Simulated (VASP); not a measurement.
# States at the surface and inside: Ta(110)

A slab of 7 layers with Ta(110) faces, relaxed. Calculated in VASP with the PBE functional (a plane-wave cutoff of 320 eV and 13 × 13 × 1 k-points). The curves give the density of states an atom of a layer. Energies come in steps of 0.2 eV.

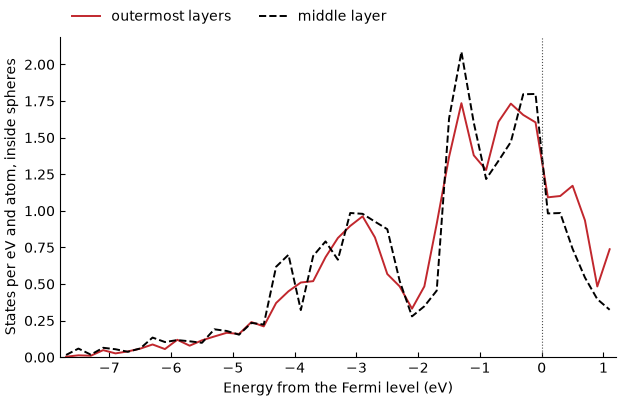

On average between 0 and 1 eV the outermost layers have 0.96 states per eV and atom, the middle layer 0.73. Spin–orbit coupling is left out.

Run time: 51 s on 4 MPI ranks of Intel Xeon Platinum 8259CL at 2.50GHz (Skylake/Cascade Lake), shared host (VASP, SCF, PBE, Ta, 7 atoms, k-mesh 13×13×1, cutoff 320 eV).
